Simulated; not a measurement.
# The perfect zigzag graphene nanoribbon (N = 4, H edges), part 3 of 4

Aim: is the zigzag graphene nanoribbon (N = 4, H edges) a metal or a semiconductor?

DFT PBE, plane waves, PAW; relaxation of a wire's period (the session's first sound run).

So far, band gap (eV): step 3 (the wire at its relaxed period, PBE) 0.535; step 4 (another level of theory, level LDA, cutoff 420 eV, LDA PBE) 0.288; step 5 (another level of theory, level PBEsol, cutoff 420 eV, PBEsol PBE) 0.454; step 6 (levels at the same atoms, level r2SCAN, cutoff 500 eV, r2SCAN PBE) 1.21. Also conductance of the lead as this run defines it (G₀): step 3 1.3e-4.

## (7) Levels at the same atoms, level HSE06, cutoff 420 eV

This step: DFT HSE06, plane waves, PAW; levels of a perfect wire at the PBE geometry.

The atoms stay at the PBE geometry and the functional changes. HSE06 mixes in a quarter of short-range exact exchange, which removes part of the self-interaction that closes gaps; it is dear, so the mesh is thinner and no path is run. Against the first PBE run of this kind, the mesh along the wire has 13 points against 33.

File input.yaml:

```yaml
crystal:
  lattice:
    - [16.24, 0.0, 0.0]
    - [0.0, 7.0, 0.0]
    - [0.0, 0.0, 2.4629816007]
  atoms:
    - { symbol: H, position: [0.214197928, 0.5, 0.0] }
    - { symbol: C, position: [0.281445845, 0.5, 0.0], spin: 0.05 }
    - { symbol: C, position: [0.45579989, 0.5, 0.0] }
    - { symbol: C, position: [0.544200086, 0.5, 0.0] }
    - { symbol: C, position: [0.718554163, 0.5, 0.0], spin: -0.05 }
    - { symbol: H, position: [0.78580209, 0.5, 0.0] }
    - { symbol: C, position: [0.323388449, 0.5, 0.5] }
    - { symbol: C, position: [0.412357164, 0.5, 0.5] }
    - { symbol: C, position: [0.587642825, 0.5, 0.5] }
    - { symbol: C, position: [0.676611558, 0.5, 0.5] }
magnetization:
  spin_polarized: true
kpoints:
  mp_grid: { grid: [1, 1, 13] }
scf:
  occupations: { method: fermi_dirac, width: 0.05 }
hamiltonian:
  xc: hse06
```

The run is started by

```bash
$ dft run input.yaml --threads 8 --pin off --max-ram 16384MiB --backend cpu --events-out ev --progress --plain --runs-dir out
```

Numbers of over 12 decimals in the logs are rounded to 6 here.

Output:

```text
exact exchange: scf.exx.singularity resolves to wigner_seitz, which cuts the screened interaction at the faces of the exchange supercell's Wigner-Seitz cell, so that each pair interacts once, at the shortest of its separations (the periodic images that this leaves out come, for a point-like exchange hole, to about 0.041 eV on a filled level). The cut falls within the interaction's reach, and what an exchange supercel [...]
[...]
--- Band table (eV; the first three rows and the last of 14) ---
  k-point 0 ↑: bands = [... 13 lower, -6.6023, -5.5387, -5.4312, -4.9217, 1.9052]
  k-point 1 ↑: bands = [... 13 lower, -6.6345, -5.9711, -5.5665, -4.7739, 2.0366]
  k-point 2 ↑: bands = [... 13 lower, -6.8747, -6.2119, -5.9999, -4.3331, 2.0168]
  k-point 6 ↓: bands = [... 13 lower, -4.6323, -3.9849, -3.4442, -2.0490, -0.2656]
  guard bands above this table: 10 of the run's 28 bands. The solve was not asked for them (output.publish_guard_bands: true or output.eigenvalues: true publishes all)
[key lines of the parts left out:]
Magnetization: -0.0000 μB (17.0000 up, 17.0000 down)
Free energy (F): -2038.920729 eV
Fermi energy:    -1.060727 eV
```

The job ended after 31 s (8 threads of Arm Neoverse V2, shared host; peak memory 2.5 GiB; 3.8 min of CPU time).

The cell carries a net spin moment of 0.00 μB and an absolute one of 1.23 μB, so the moments cancel.

## (8) Levels at the same atoms, level PBE, no spin, cutoff 420 eV

This step: DFT PBE, plane waves, PAW; bands of a perfect wire at the PBE geometry.

The same atoms without spin show what the magnetic order does to the bands. Against the first PBE run of this kind, the mesh along the wire has 25 points against 33.

File input.yaml:

```yaml
crystal:
  lattice:
    - [16.24, 0.0, 0.0]
    - [0.0, 7.0, 0.0]
    - [0.0, 0.0, 2.4629816007]
  atoms:
    - { symbol: H, position: [0.214197928, 0.5, 0.0] }
    - { symbol: C, position: [0.281445845, 0.5, 0.0] }
    - { symbol: C, position: [0.45579989, 0.5, 0.0] }
    - { symbol: C, position: [0.544200086, 0.5, 0.0] }
    - { symbol: C, position: [0.718554163, 0.5, 0.0] }
    - { symbol: H, position: [0.78580209, 0.5, 0.0] }
    - { symbol: C, position: [0.323388449, 0.5, 0.5] }
    - { symbol: C, position: [0.412357164, 0.5, 0.5] }
    - { symbol: C, position: [0.587642825, 0.5, 0.5] }
    - { symbol: C, position: [0.676611558, 0.5, 0.5] }
kpoints:
  mp_grid: { grid: [1, 1, 25] }
  band_path: { path: ["Γ", Z], npoints: 50 }
scf:
  occupations: { method: fermi_dirac, width: 0.05 }
hamiltonian:
  xc: pbe
```

Output:

```text
[...]
Crystal: 10 atoms, lattice volume = 279.992 Å³
Basis set: ecut = 420 eV, 5449 PW (Γ)
Bands: 27, of which v1, the nominal top of the filled ones, is band 17 counted from 1 (16 counted from 0)
Symmetry: 8 space group operations
[...]
k-points: 13 of 25
[...]
--- Band table (eV; the first three rows and the last of 13) ---
  k-point 0: bands = [... 13 lower, -5.4901, -4.5234, -4.4538, -4.2380, 1.6285, 1.7772, 2.2464, 2.3550, ... 6 higher]
  k-point 1: bands = [... 13 lower, -5.6135, -4.6376, -4.4861, -4.2039, 1.6235, 1.8121, 2.2835, 2.3905, ... 6 higher]
  k-point 2: bands = [... 13 lower, -5.7202, -4.9576, -4.5876, -4.1019, 1.6036, 1.9167, 2.3949, 2.4963, ... 6 higher]
  k-point 12: bands = [... 13 lower, -3.7837, -3.3537, -3.2341, -1.1651, -1.1279, 1.0186, 1.0759, 1.7548, ... 6 higher]
[key lines of the parts left out:]
SCF converged after 8 iterations
Free energy (F): -2038.842255 eV
Fermi energy:    -1.126223 eV
```

Wall time 2.5 s (8 threads); peak memory 0.73 GiB; 18 s of CPU time.

Bands cross the Fermi level, where there was a gap of 0.535 eV under PBE at the relaxed period.

## (9) At a strained period, period over the relaxed period 1.03, k-mesh 1×1×24

This step: DFT PBE, plane waves, PAW; relaxation at a fixed period.

The period is set to 1.03 times the relaxed one and the atoms relax within it: strain changes bond lengths and angles, which shifts the bands against each other. Against the first PBE run of this kind, the mesh along the wire has 24 points against 33.

The cell differs from the one that the last finished run ended in (c 2.463 → 2.537 Å).

File input.yaml:

```yaml
crystal:
  lattice:
    - [16.24, 0.0, 0.0]
    - [0.0, 7.0, 0.0]
    - [0.0, 0.0, 2.5368710487]
  atoms:
    - { symbol: H, position: [0.214197928, 0.5, 0.0] }
    - { symbol: C, position: [0.281445845, 0.5, 0.0], spin: 0.05 }
    - { symbol: C, position: [0.45579989, 0.5, 0.0] }
    - { symbol: C, position: [0.544200086, 0.5, 0.0] }
    - { symbol: C, position: [0.718554163, 0.5, 0.0], spin: -0.05 }
    - { symbol: H, position: [0.78580209, 0.5, 0.0] }
    - { symbol: C, position: [0.323388449, 0.5, 0.5] }
    - { symbol: C, position: [0.412357164, 0.5, 0.5] }
    - { symbol: C, position: [0.587642825, 0.5, 0.5] }
    - { symbol: C, position: [0.676611558, 0.5, 0.5] }
magnetization:
  spin_polarized: true
kpoints:
  mp_grid: { grid: [1, 1, 24] }
  band_path: { path: ["Γ", Z], npoints: 50 }
scf:
  occupations: { method: fermi_dirac, width: 0.05 }
hamiltonian:
  xc: pbe
relax:
  max_steps: 40
  f_tol: 0.02
output:
  stress: true
```

Output:

```text
Warning: output.stress: scf.convergence.dr2_threshold = 1e-7 eV (the SCF's general default) is looser than the 1e-9 eV advised for a printed stress (1e-10 eV for each atom of the cell: 10). What an SCF threshold leaves in a stress goes as its square root, and in the free energy as the threshold itself, and one threshold admits the most on a small cell: [figures from the program's tests cut] Every solve of this run an [...]
[...]
Crystal: 10 atoms, lattice volume = 288.392 Å³
Basis set: ecut = 420 eV, 5649 PW (Γ), exchange–correlation on 240×96×36 points (8 copies of the dense FFT grid, shifted against one another)
Bands: 28, of which v1, the nominal top of the filled ones, is band 17 counted from 1 (16 counted from 0)
Symmetry: 4 space group operations
[...]
k-points: 13 of 24
[...]
Starting moments: Σ|m| = 0.1 μB on 2 of 10 sites
[...]
SCF iter   1: F=—  HF=-2043.637314 eV  |F-HF|=—  |Δ(HF+E_count)|=         —  Δρ=3.34e-2 (↑3.34e-2 ↓3.34e-2)  dr2=1.28e1  dr2_m=1.49e-3  M=0.000 μB ∫|m|=0.119 μB  β_m=1.00  ethr=3.10e-3  ⟨swp⟩=6.5  Hψ=3816  notcnv=0  defer=29
[...]
SCF iter  13: F=-2038.662143 eV  HF=-2038.662143 eV  |F-HF|=1.42e-8  |Δ(HF+E_count)|=   2.42e-8  Δρ=3.00e-6 (↑2.86e-6 ↓3.00e-6)  dr2=3.86e-8  dr2_m=1.59e-8  M=-0.000 μB ∫|m|=0.842 μB  ethr=1.27e-9  ⟨swp⟩=3.0  Hψ=1685  notcnv=0
SCF 1 converged in 13 iterations: F = -2038.662143 eV  dr2 = 3.86e-8
[...]
relax step   1: F+E_penalty+E_count = -2038.66214291 eV  Δ(F+E_penalty+E_count) = +0.000e0 eV  max|allowed force component| = 5.150e-1 eV/Å  Δτ_max = 0.0000 Å  (13 SCF iters, dr2 threshold 1.00e-5 eV, accepted)
[...]
SCF iter   7: F=-2038.672487 eV  HF=-2038.672487 eV  |F-HF|=1.12e-8  |Δ(HF+E_count)|=   1.00e-7  Δρ=2.59e-6 (↑2.01e-6 ↓2.59e-6)  dr2=2.91e-8  dr2_m=1.02e-8  M=-0.000 μB ∫|m|=0.837 μB  ethr=2.11e-10  ⟨swp⟩=1.0  Hψ=1886  notcnv=0
SCF 2 converged in 7 iterations: F = -2038.672487 eV  dr2 = 2.91e-8
[...]
relax step   2: F+E_penalty+E_count = -2038.67248686 eV  Δ(F+E_penalty+E_count) = -1.034e-2 eV  max|allowed force component| = 1.920e-1 eV/Å  Δτ_max = 0.0188 Å  (7 SCF iters, dr2 threshold 1.66e-5 eV, accepted)
SCF iter   1: F=—  HF=-2038.673718 eV  |F-HF|=—  |Δ(HF+E_count)|=         —  Δρ=2.47e-4 (↑2.47e-4 ↓2.47e-4)  dr2=3.44e-4  dr2_m=1.08e-5  M=-0.000 μB ∫|m|=0.835 μB  β_m=0.30  ethr=1.04e-5  ⟨swp⟩=2.6  Hψ=1820  notcnv=0  defer=120
[...]
SCF iter   8: F=-2038.673667 eV  HF=-2038.673667 eV  |F-HF|=4.56e-9  |Δ(HF+E_count)|=   8.76e-9  Δρ=1.42e-6 (↑1.42e-6 ↓1.36e-6)  dr2=9.04e-10  dr2_m=4.91e-9  M=0.000 μB ∫|m|=0.832 μB  ethr=8.94e-11  ⟨swp⟩=1.0  Hψ=1835  notcnv=0
SCF 3 converged in 8 iterations: F = -2038.673667 eV  dr2 = 9.04e-10
[...]
relax step   3: F+E_penalty+E_count = -2038.67366689 eV  Δ(F+E_penalty+E_count) = -1.180e-3 eV  max|allowed force component| = 1.834e-2 eV/Å  Δτ_max = 0.0048 Å  (8 SCF iters, dr2 threshold 2.30e-6 eV, accepted)
[...]
SCF iter   4: F=-2038.673667 eV  HF=-2038.673667 eV  |F-HF|=5.03e-10  |Δ(HF+E_count)|=   1.44e-9  Δρ=1.92e-7 (↑1.24e-7 ↓1.92e-7)  dr2=5.68e-10  dr2_m=3.21e-11  M=-0.000 μB ∫|m|=0.832 μB  ethr=1.00e-12  ⟨swp⟩=1.0  Hψ=2246  notcnv=0
SCF 4 converged in 4 iterations: F = -2038.673667 eV  dr2 = 5.68e-10
relax step   4: F+E_penalty+E_count = -2038.67366689 eV  Δ(F+E_penalty+E_count) = -6.252e-9 eV  max|allowed force component| = 1.836e-2 eV/Å  Δτ_max = 0.0000 Å  (4 SCF iters, accepted)
[...]
the band table was solved once a step of the walk had ended and its energy, with any forces and stress, was formed, with the checks that follow a solve (5791 applications of the Hamiltonian). They found nothing against the state; the energy, forces and stress were not computed again (output.eigenvalues in the input reference)
[...]
SCF converged after 4 iterations
Magnetization: -0.0000 μB (17.0000 up, 17.0000 down)
Absolute magnetization: 0.8318 μB (∫|ρ↑−ρ↓|, with the PAW one-centre terms)
[...]
Per-site moments (μB) at R_I (Å): [(-0.00212994, 0.450775), (0.056248, 0.450775), (-0.018450, 0.592136), (0.018450, 0.592136), (-0.056248, 0.450776), (0.00212997, 0.450776), (-0.025996, 0.591272), (0.031793, 0.596194), (-0.031793, 0.596195), (0.025997, 0.591272)]
Free energy (F): -2038.673667 eV
[...]
Internal energy: -2038.673102 eV  (E = F + TS)
E sigma→0 (E₀):  -2038.673384 eV
Entropy (-TS):   -0.000565 eV (-0.056 meV/atom)
Fermi energy:    -1.294407 eV
[...]
--- Forces (eV/Å), atoms counted from 1 ---
  atom   1  H     -0.00917589     0.00000000     0.00000000
  atom   2  C      0.01050141    -0.00000000    -0.00000000
  atom   3  C     -0.01556222    -0.00000000     0.00000000
  atom   4  C      0.01561050     0.00000000    -0.00000000
  atom   5  C     -0.01050136    -0.00000000     0.00000000
  atom   6  H      0.00909227    -0.00000000    -0.00000000
  atom   7  C     -0.01583512    -0.00000000     0.00000000
  atom   8  C      0.01835539     0.00000000    -0.00000000
  atom   9  C     -0.01831677     0.00000000     0.00000000
  atom  10  C      0.01582982    -0.00000000    -0.00000000
  max |Σ_I F_I| component: 1.96e-6 eV/Å
--- Stress (GPa, compression-positive) ---
        0.038183      -0.000000       0.000000
       -0.000000       0.109868       0.000000
        0.000000       0.000000      -7.449443
  P = ⅓ Tr σ = -2.4338 GPa (-24.338 kbar)
--- Band table (eV; the first three rows and the last of 26) ---
  k-point 0 ↑: bands = [... 13 lower, -5.7523, -4.8603, -4.4127, -4.0885, 1.5017, 1.7189, 2.2072, 2.2925, ... 7 higher]
  k-point 1 ↑: bands = [... 13 lower, -5.7186, -4.9696, -4.4519, -4.0541, 1.4897, 1.7543, 2.2447, 2.3282, ... 7 higher]
  k-point 2 ↑: bands = [... 13 lower, -5.6175, -5.2643, -4.5736, -3.9511, 1.4486, 1.8602, 2.3575, 2.4345, ... 7 higher]
  k-point 12 ↓: bands = [... 13 lower, -3.7165, -3.6962, -3.5124, -1.7360, -0.9821, 0.7666, 1.1249, 1.3382, ... 7 higher]
--- Relaxed structure (4 steps of the walk, 4 accepted, 0 SCFs on fresh bases) ---
  F+E_penalty+E_count = -2038.67366689 eV   max|allowed force component| = 1.836e-2 eV/Å
  atoms:
    - { symbol: H, position: [0.215610, 0.500000, -5.018446777154542e-19] }
    - { symbol: C, position: [0.282900, 0.500000, -5.167435591796183e-19] }
    - { symbol: C, position: [0.455804, 0.500000, 0] }
    - { symbol: C, position: [0.544196, 0.500000, 0] }
    - { symbol: C, position: [0.717100, 0.500000, 5.167059226965645e-19] }
    - { symbol: H, position: [0.784390, 0.500000, 5.017461741898396e-19] }
    - { symbol: C, position: [0.324007, 0.500000, 0.500000] }
    - { symbol: C, position: [0.413005, 0.500000, 0.500000] }
    - { symbol: C, position: [0.586995, 0.500000, 0.500000] }
    - { symbol: C, position: [0.675993, 0.500000, 0.500000] }
```

Run time: 18 s. Hardware: 8 threads; peak memory 0.91 GiB; 2.2 min of CPU time.

The steps of the relaxation:

| step | energy less that of the first step (eV) | largest force component (eV/Å) |
| --- | --- | --- |
| 1 | 0.0000 | 0.5150 |
| 2 | -0.0103 | 0.1920 |
| 3 | -0.0115 | 0.0183 |
| 4 | -0.0115 | 0.0184 |

The run keeps the 4 symmetry operations that it works with, so distortions that break them were not tested.

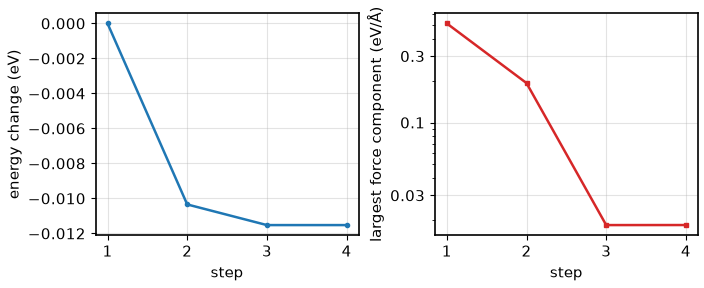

Energy and largest force along the relaxation.

The atoms that moved most (Å):

| atom | dx | dy | dz | length |
| --- | --- | --- | --- | --- |
| C2 | 0.024 | 0.000 | 0.000 | 0.024 |
| C5 | -0.024 | 0.000 | 0.000 | 0.024 |
| H1 | 0.023 | 0.000 | 0.000 | 0.023 |
| H6 | -0.023 | 0.000 | 0.000 | 0.023 |
| C9 | -0.011 | 0.000 | 0.000 | 0.011 |
| C8 | 0.011 | 0.000 | 0.000 | 0.011 |
| C10 | -0.010 | 0.000 | 0.000 | 0.010 |
| C7 | 0.010 | 0.000 | 0.000 | 0.010 |

The relaxed structure:

```xyz
10
Lattice="16.2400 0.0000 0.0000 0.0000 7.0000 0.0000 0.0000 0.0000 2.5369" Properties=species:S:1:pos:R:3
H     3.5015    3.5000    0.0000
C     4.5943    3.5000    0.0000
C     7.4023    3.5000    0.0000
C     8.8377    3.5000    0.0000
C    11.6457    3.5000    0.0000
H    12.7385    3.5000    0.0000
C     5.2619    3.5000    1.2684
C     6.7072    3.5000    1.2684
C     9.5328    3.5000    1.2684
C    10.9781    3.5000    1.2684
```

Numbers from this step:

```
energy at zero smearing : -2038.6734 eV
absolute moment         : 0.8318 μB
band gap                : 0.567 eV
```

Electronic bands along the path, in eV, zero at the Fermi level:

| point | up 16 | up 17 | up 18 | up 19 | down 16 | down 17 | down 18 | down 19 |
| --- | --- | --- | --- | --- | --- | --- | --- | --- |
| Γ | -3.12 | -2.79 | 2.80 | 3.01 | -3.12 | -2.79 | 2.80 | 3.01 |
| Z | -2.22 | -0.44 | 0.31 | 2.06 | -2.22 | -0.44 | 0.31 | 2.06 |

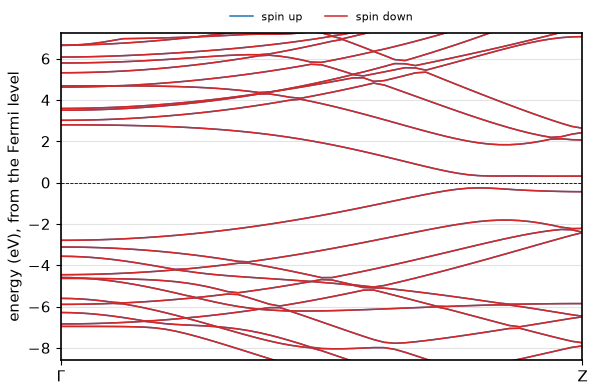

Electronic bands along the path; the two colours are the two spins.

The gap is 0.567 eV, against 0.535 eV under PBE at the relaxed period, with an absolute moment of 0.83 μB a cell.

## (10) Strain along the wire, period over the relaxed period 1.06, k-mesh 1×1×23

The period is set to 1.06 times the relaxed one and the atoms relax within it: strain changes bond lengths and angles, which shifts the bands against each other. Against the first PBE run of this kind, the mesh along the wire has 23 points against 33.

The cell differs from the one that the last finished run ended in (c 2.537 → 2.611 Å).

input.yaml, as its differences from that of step 9:

```diff
@@ -4,3 +4,3 @@
     - [0.0, 7.0, 0.0]
-    - [0.0, 0.0, 2.5368710487]
+    - [0.0, 0.0, 2.6107604967]
   atoms:
@@ -19,3 +19,3 @@
 kpoints:
-  mp_grid: { grid: [1, 1, 24] }
+  mp_grid: { grid: [1, 1, 23] }
   band_path: { path: ["Γ", Z], npoints: 50 }
```

Output:

```text
[...]
Crystal: 10 atoms, lattice volume = 296.791 Å³
Basis set: ecut = 420 eV, 5857 PW (Γ), exchange–correlation on 240×96×36 points (8 copies of the dense FFT grid, shifted against one another)
Bands: 28, of which v1, the nominal top of the filled ones, is band 17 counted from 1 (16 counted from 0)
[...]
- { symbol: C, position: [0.455834, 0.5, 0.0] }
    - { symbol: C, position: [0.544166, 0.5, 0.0] }
    - { symbol: C, position: [0.715869, 0.5, 0.0] }
    - { symbol: H, position: [0.783206, 0.5, 0.0] }
    - { symbol: C, position: [0.324548, 0.5, 0.5] }
    - { symbol: C, position: [0.413536, 0.5, 0.5] }
    - { symbol: C, position: [0.586464, 0.5, 0.5] }
    - { symbol: C, position: [0.675452, 0.5, 0.5] }
[key lines of the parts left out:]
SCF converged after 9 iterations
Magnetization: -0.0000 μB (17.0000 up, 17.0000 down)
Free energy (F): -2038.113213 eV
Fermi energy:    -1.460315 eV
P = ⅓ Tr σ = -4.5416 GPa (-45.416 kbar)
```

Wall time 19 s (8 threads); peak memory 0.93 GiB.

Step by step:

| step | energy less that of the first step (eV) | largest force component (eV/Å) |
| --- | --- | --- |
| 1 | 0.0000 | 0.8707 |
| 2 | -0.0332 | 0.2652 |
| 3 | -0.0352 | 0.0488 |
| 4 | -0.0353 | 0.0008 |

Forces are held to the 4 operations that the run works with; a distortion that breaks them can't arise in this run.

The atoms that moved most (Å):

| atom | dx | dy | dz | length |
| --- | --- | --- | --- | --- |
| C5 | -0.044 | 0.000 | 0.000 | 0.044 |
| C2 | 0.044 | 0.000 | 0.000 | 0.044 |
| H6 | -0.042 | 0.000 | 0.000 | 0.042 |
| H1 | 0.042 | 0.000 | 0.000 | 0.042 |
| C8 | 0.019 | 0.000 | 0.000 | 0.019 |
| C9 | -0.019 | 0.000 | 0.000 | 0.019 |
| C10 | -0.019 | 0.000 | 0.000 | 0.019 |
| C7 | 0.019 | 0.000 | 0.000 | 0.019 |

Final coordinates:

```xyz
10
Lattice="16.2400 0.0000 0.0000 0.0000 7.0000 0.0000 0.0000 0.0000 2.6108" Properties=species:S:1:pos:R:3
H     3.5207    3.5000    0.0000
C     4.6143    3.5000    0.0000
C     7.4027    3.5000    0.0000
C     8.8373    3.5000    0.0000
C    11.6257    3.5000    0.0000
H    12.7193    3.5000    0.0000
C     5.2707    3.5000    1.3054
C     6.7158    3.5000    1.3054
C     9.5242    3.5000    1.3054
C    10.9693    3.5000    1.3054
```

Numbers from this step:

* energy at zero smearing: -2038.1130 eV
* absolute moment: 0.9299 μB
* band gap: 0.604 eV

The gap is 0.604 eV, against 0.535 eV under PBE at the relaxed period, with an absolute moment of 0.93 μB a cell.

(Continued in part 4 of 4.)

[Logs are printed without paths, hosts, clocks, repeated set-up lines and the standing remarks that a program may print on its own settings, such as how far it seeks lower states.]

[Hosts, paths, dates, database ids (printed as entryN), source tags and the programs' standing remarks are cut or masked in the printed files.]
